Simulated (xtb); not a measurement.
**[C2H2Br2CuS2]2− ([Cu(edt)Br2]2-) at GFN2-xTB (GBSA toluene, surface grid vtight)**

Wanted: a structure relaxation of [C2H2Br2CuS2]2− ([Cu(edt)Br2]2-). 

The results are computed with xtb 6.7.1 later snapshot.

2 further runs of the same task are left out: 2 set aside as unsound or not needed.

### Step 1. The molecule

[C2H2Br2CuS2]2−: 9 atoms, total charge -2, spin state doublet. As SMILES, `[Br][Cu-2]1([Br])[S]C=C[S]1`. The shape was relaxed beforehand at GFN2-xTB. The run starts from this shape.

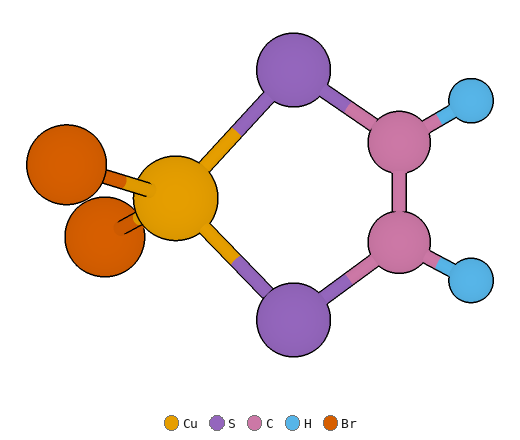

Viewed from a chosen angle; copper amber, sulfur purple, carbon pink, hydrogen blue, bromine orange.

### Step 2. A structure relaxation at GFN2-xTB (GBSA toluene, surface grid vtight)

Contents of detailed.inp:

```
$gbsa
   gbsagrid=vtight
$end
```

Contents of struc.xyz:

```xyz
9

Cu    -1.129754    -1.135397    -0.037207
S      0.930729    -1.023256     0.959504
C      1.334447     0.557290     0.413139
C      0.561175     1.351607    -0.346677
S     -1.005714     0.965906    -0.943093
H      2.314044     0.907652     0.734685
H      0.921222     2.338380    -0.633724
Br    -2.828147    -1.200551     1.623242
Br    -1.098002    -2.761630    -1.769869
```

Started as:

```console
$ xtb struc.xyz --opt --gfn 2 --gbsa toluene --chrg -2 -u 1 -I detailed.inp > run.log 2> xtb.err
```

The program printed:

```text
* xtb version 6.7.1
   ID    Z sym.   atoms
    1   29 Cu     1
    2   16 S      2, 5
    3    6 C      3, 4
    4    1 H      6, 7
    5   35 Br     8, 9

           -------------------------------------------------
          |                Calculation Setup                |
           -------------------------------------------------

          program call               : xtb struc.xyz --opt --gfn 2 --gbsa toluene --chrg -2 -u 1 -I detailed.inp
          coordinate file            : struc.xyz
          omp threads                :                     1

           -------------------------------------------------
          |                 G F N 2 - x T B                 |
           -------------------------------------------------

      * Hamiltonian:
        H0-scaling (s, p, d)           1.850000    2.230000    2.230000
        zeta-weighting                 0.500000
      * Dispersion:
        s8                             2.700000
        a1                             0.520000
        a2                             5.000000
        s9                             5.000000
      * Repulsion:
        kExp                           1.500000    1.000000
        rExp                           1.000000
      * Coulomb:
        alpha                          2.000000
        third order                    shell-resolved
        anisotropic                    true
        a3                             3.000000
        a5                             4.000000
        cn-shift                       1.200000
        cn-exp                         4.000000
        max-rad                        5.000000

      * Solvation model:               GBSA
        Solvent                        toluene
        Parameter file                 internal GFN2-xTB/GBSA
        Dielectric constant                7.0000E+00
        Reference state                gsolv [1 M gas/solution]
        Free energy shift                  4.5239E-03 Eh       2.8388E+00 kcal/mol
        Temperature                        2.9815E+02 K
        Density                            8.6700E-01 kg/L
        Solvent mass                       9.2140E+01 g/mol
        Interaction kernel             Still
        Born radius scaling (c1)           1.5686E+00
        Born radii integrator          GBOBC
        Born offset                        0.0000E+00 a0       0.0000E+00 AA
        H-bond correction              false
        Ion screening                  false
        Surface tension                    1.0000E-05 Eh       1.5569E+01 dyn/cm
        Grid points                              2030 per atom

          ...................................................
          :                      SETUP                      :
          :.................................................:
          :  # basis functions                  60          :
          :  # atomic orbitals                  55          :
          :  # shells                           21          :
          :  # electrons                        49          :
          :  max. iterations                   250          :
          :  Hamiltonian                  GFN2-xTB          :
          :  restarted?                      false          :
          :  GBSA solvation                   true          :
          :  PC potential                    false          :
          :  electronic temp.          300.0000000     K    :
          :  accuracy                    1.0000000          :
          :  -> integral cutoff          0.2500000E+02      :
          :  -> integral neglect         0.1000000E-07      :
          :  -> SCF convergence          0.1000000E-05 Eh   :
          :  -> wf. convergence          0.1000000E-03 e    :
          :  Broyden damping             0.4000000          :
          :  net charge                         -2          :
          :  unpaired electrons                  1          :
          ...................................................

 iter      E             dE          RMSdq      gap      omega  full diag
   1    -24.4382318 -0.244382E+02  0.813E+00    4.15       0.0  T
   2    -24.5409561 -0.102724E+00  0.616E+00    0.86       1.0  T
   3    -24.6884196 -0.147464E+00  0.353E+00    3.26       1.0  T
[... 19 lines of this table left out ...]
  23    -24.7222724 -0.354937E-08  0.509E-04    3.10      65.4  T

   *** convergence criteria satisfied after 23 iterations ***

         #    Occupation            Energy/Eh            Energy/eV
      -------------------------------------------------------------
         1        2.0000           -0.7887263             -21.4623
       ...           ...                  ...                  ...
        19        2.0000           -0.3410587              -9.2807
        20        2.0000           -0.3341955              -9.0939
        21        2.0000           -0.3318252              -9.0294
[... 8 lines of this table left out ...]
        30                          0.0133439               0.3631
       ...                                ...                  ...
        55                          1.1523885              31.3581
      -------------------------------------------------------------
                  HL-Gap            0.1139562 Eh            3.1009 eV
             Fermi-level           -0.2783459 Eh           -7.5742 eV

[... 12 lines left out ...]
         :: total energy             -24.608443121392 Eh    ::
[... 38 lines left out ...]
          :   energy convergence         0.5000000E-05 Eh   :
          :   grad. convergence          0.1000000E-02 Eh/α :
[... 27 lines left out ...]
 * total energy  :   -24.6084431 Eh     change       -0.1291742E-08 Eh
[... 16 lines left out ...]
 * total energy  :   -24.6089671 Eh     change       -0.5239704E-03 Eh
[... 16 lines left out ...]
 * total energy  :   -24.6090666 Eh     change       -0.9950626E-04 Eh
[... 16 lines left out ...]
 * total energy  :   -24.6090820 Eh     change       -0.1541207E-04 Eh
[... 16 lines left out ...]
 * total energy  :   -24.6090869 Eh     change       -0.4918396E-05 Eh
[... 4 lines left out ...]
   *** GEOMETRY OPTIMIZATION CONVERGED AFTER 5 ITERATIONS ***
[... 2 lines left out ...]
 total energy gain   :        -0.0006438 Eh       -0.4040 kcal/mol
[... 15 lines left out ...]
 final structure:
[... 34 lines left out ...]
          |                Final Singlepoint                |
[... 18 lines left out ...]
          :  -> SCF convergence          0.1000000E-05 Eh   :
          :  -> wf. convergence          0.1000000E-03 e    :
[... 10 lines left out ...]
   *** convergence criteria satisfied after 3 iterations ***
[... 16 lines left out ...]
 SCC (total)                   0 d,  0 h,  0 min,  0.007 sec
 SCC setup                      ...        0 min,  0.001 sec (  7.938%)
 Dispersion                     ...        0 min,  0.000 sec (  0.220%)
 classical contributions        ...        0 min,  0.000 sec (  0.071%)
 integral evaluation            ...        0 min,  0.001 sec ( 21.633%)
 iterations                     ...        0 min,  0.002 sec ( 26.856%)
 molecular gradient             ...        0 min,  0.003 sec ( 40.482%)
 printout                       ...        0 min,  0.000 sec (  2.649%)

         :::::::::::::::::::::::::::::::::::::::::::::::::::::
         ::                     SUMMARY                     ::
         :::::::::::::::::::::::::::::::::::::::::::::::::::::
         :: total energy             -24.609086929808 Eh    ::
         :: w/o Gsasa/hb/shift       -24.595404874463 Eh    ::
         :: gradient norm              0.000562639531 Eh/a0 ::
         :: HOMO-LUMO gap              3.088847500101 eV    ::
         ::.................................................::
         :: SCC energy               -24.725581103689 Eh    ::
         :: -> isotropic ES            0.355177116711 Eh    ::
         :: -> anisotropic ES         -0.042360017690 Eh    ::
         :: -> anisotropic XC         -0.085141399287 Eh    ::
         :: -> dispersion             -0.014566263987 Eh    ::
         :: -> Gsolv                  -0.246084994894 Eh    ::
         ::    -> Gelec               -0.232402939548 Eh    ::
         ::    -> Gsasa               -0.018205935217 Eh    ::
         ::    -> Ghb                  0.000000000000 Eh    ::
         ::    -> Gshift               0.004523879872 Eh    ::
         :: repulsion energy           0.116494173881 Eh    ::
         :: add. restraining           0.000000000000 Eh    ::
         :: total charge              -1.999999999245 e     ::
         :::::::::::::::::::::::::::::::::::::::::::::::::::::

           -------------------------------------------------
          |                Property Printout                |
           -------------------------------------------------

    * Orbital Energies and Occupations

         #    Occupation            Energy/Eh            Energy/eV
      -------------------------------------------------------------
         1        2.0000           -0.7933483             -21.5881
       ...           ...                  ...                  ...
        13        2.0000           -0.3595879              -9.7849
        14        2.0000           -0.3561491              -9.6913
        15        2.0000           -0.3552095              -9.6657
[... 20 lines of this table left out ...]
        36                          0.0796001               2.1660
       ...                                ...                  ...
        55                          1.2866808              35.0124
      -------------------------------------------------------------
                  HL-Gap            0.1135131 Eh            3.0888 eV
             Fermi-level           -0.2780293 Eh           -7.5656 eV

     #   Z          covCN         q      C6AA      α(0)
     1  29          3.324     0.197   146.194    27.532
     2  16          1.879    -0.610   169.123    21.888
     3   6          2.928     0.034    27.246     8.560
[... 5 lines of this table left out ...]
     9  35          0.813    -0.498   198.997    22.744

 Mol. C6AA /au·bohr⁶  :       6417.289719
 Mol. C8AA /au·bohr⁸  :     338320.827629
 Mol. α(0) /au        :        139.784747

Wiberg/Mayer (AO) data.
largest (>0.10) Wiberg bond orders for each atom

 ---------------------------------------------------------------------------
     #   Z sym  total        # sym  WBO       # sym  WBO       # sym  WBO
 ---------------------------------------------------------------------------
     1  29      2.306 --     8      0.713     9      0.713     5      0.429
                             2      0.429
     2  16      1.784 --     3      1.154     1      0.429     4      0.103
     3   6      3.925 --     4      1.696     2      1.154     6      0.961
                             5      0.103
     4   6      3.925 --     3      1.696     5      1.154     7      0.961
                             2      0.103
     5  16      1.784 --     4      1.154     1      0.429     3      0.103
     6   1      0.999 --     3      0.961
     7   1      0.999 --     4      0.961
     8  35      0.748 --     1      0.713
     9  35      0.748 --     1      0.713
 ---------------------------------------------------------------------------

Topologies differ in total number of bonds
Writing topology from bond orders to xtbtopo.mol

molecular dipole:
                 x           y           z       tot (Debye)
 q only:        3.308       3.323       0.107
   full:        5.218       5.253       0.180      18.826
molecular quadrupole (traceless):
                xx          xy          yy          xz          yz          zz
 q only:       -2.664      -9.298      -2.650       0.938      -1.468       5.314
  q+dip:       -2.768     -18.926      -2.155      10.192     -10.886       4.923
   full:       -2.240     -17.902      -1.556      10.862     -11.440       3.796

           -------------------------------------------------
          |                Geometry Summary                 |
           -------------------------------------------------

      molecular mass/u    :      313.5200236
   center of mass at/Å    :       -1.1398421      -1.1480783      -0.0401966
  moments of inertia/u·Å² :        0.7894992E+03   0.8551277E+03   0.1259442E+04
rotational constants/cm⁻¹ :        0.2135231E-01   0.1971358E-01   0.1338500E-01

 * 7 selected distances

     #   Z          #   Z                                           value/Å
     2  16          3   6                                         1.7262266
     3   6          4   6                                         1.3418133
     4   6          5  16                                         1.7262333
     3   6          6   1                                         1.0833000
     4   6          7   1                                         1.0832988 (min)
     1  29          8  35                                         2.3401211
     1  29          9  35                                         2.3406005 (max)

 * 4 distinct bonds (by element types)

   Z      Z             #   av. dist./Å        max./Å        min./Å
   1 H    6 C           2     1.0832994     1.0833000     1.0832988
   6 C    6 C           1     1.3418133     1.3418133     1.3418133
   6 C   16 S           2     1.7262299     1.7262333     1.7262266
  29 Cu  35 Br          2     2.3403608     2.3406005     2.3401211

optimized geometry written to: xtbopt.xyz

           -------------------------------------------------
          | TOTAL ENERGY              -24.609086929808 Eh   |
          | GRADIENT NORM               0.000562639531 Eh/α |
          | HOMO-LUMO GAP               3.088847500101 eV   |
           -------------------------------------------------

------------------------------------------------------------------------
------------------------------------------------------------------------
 total:
 * wall-time:     0 d,  0 h,  0 min,  0.082 sec
 *  cpu-time:     0 d,  0 h,  0 min,  0.082 sec
 * ratio c/w:     1.000 speedup
 SCF:
 * wall-time:     0 d,  0 h,  0 min,  0.016 sec
 *  cpu-time:     0 d,  0 h,  0 min,  0.016 sec
 * ratio c/w:     1.000 speedup
 ANC optimizer:
 * wall-time:     0 d,  0 h,  0 min,  0.059 sec
 *  cpu-time:     0 d,  0 h,  0 min,  0.059 sec
 * ratio c/w:     1.000 speedup
```

Standard error:

```text
normal termination of xtb
```

It also wrote xtbopt.xyz:

```text
9
 energy: -24.609086929808 gnorm: 0.000562639531 xtb: 6.7.1
Cu          -1.12101837765271       -1.12745475306776       -0.03789664143582
S            0.90767375009503       -1.03276086639385        0.94971968371938
C            1.32857248324020        0.55284739301606        0.41255254192447
C            0.55656181561789        1.34594227245873       -0.34603998198458
S           -1.01356112960099        0.94093898086048       -0.93812696442993
H            2.30492736720248        0.88672953111430        0.74238972988499
H            0.89903915754784        2.33102246629361       -0.63906282998049
Br          -2.78510086441810       -1.17471985567210        1.60671913025298
Br          -1.07709420203162       -2.72254416860947       -1.75025466795101
```

It took 0.094 s on 1 thread of Arm Neoverse V2, shared host.

Steps, from the record of the run:

```tsv
step	energy from the first frame kept (eV)
0	0.0000
1	-0.0143
2	-0.0170
3	-0.0174
4	-0.0175
```

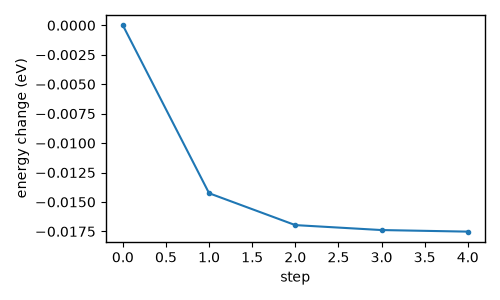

Energy along the run.

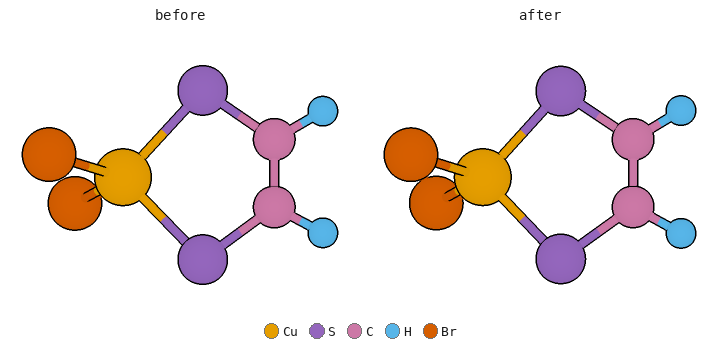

Before and after, at one scale.

After the run. Bond lengths: Cu1–S2 2.258 Å, S2–C3 1.726 Å, C3–C4 1.342 Å, Cu1–S5 2.258 Å, C4–S5 1.726 Å, Cu1–Br8 2.340 Å, Cu1–Br9 2.341 Å, C3–H6 1.083 Å, C4–H7 1.083 Å. Some angles: Cu1–S2–C3 97.0°, S2–Cu1–S5 95.3°, S2–Cu1–Br8 109.4°, S2–Cu1–Br9 109.4°, S5–Cu1–Br8 109.4°, S5–Cu1–Br9 109.4°, Br8–Cu1–Br9 120.9°, S2–C3–C4 125.3°, C3–C4–S5 125.3°, Cu1–S5–C4 97.0°.

### Step 3. Outcome

At GFN2-xTB (GBSA toluene, surface grid vtight):

| quantity | value |
| --- | --- |
| total energy at the end | -24.60909 Eh |
| HOMO energy (partly filled) | -8.33 eV |
| LUMO energy | -5.24 eV |
| dispersion energy | -38.24 kJ/mol |
| solvent term in the energy | -646.1 kJ/mol |
| mean polarisability (D4 model) | 139.8 bohr³ |

At the final geometry: Bond lengths: Cu1–S2 2.258 Å, S2–C3 1.726 Å, C3–C4 1.342 Å, Cu1–S5 2.258 Å, C4–S5 1.726 Å, Cu1–Br8 2.340 Å, Cu1–Br9 2.341 Å, C3–H6 1.083 Å, C4–H7 1.083 Å. Some angles: Cu1–S2–C3 97.0°, S2–Cu1–S5 95.3°, S2–Cu1–Br8 109.4°, S2–Cu1–Br9 109.4°, S5–Cu1–Br8 109.4°, S5–Cu1–Br9 109.4°, Br8–Cu1–Br9 120.9°, S2–C3–C4 125.3°, C3–C4–S5 125.3°, Cu1–S5–C4 97.0°. The optimisation took 5 steps and changed the energy by -0.018 eV. Mulliken charges run from -0.61 on S2 to +0.20 on Cu1.
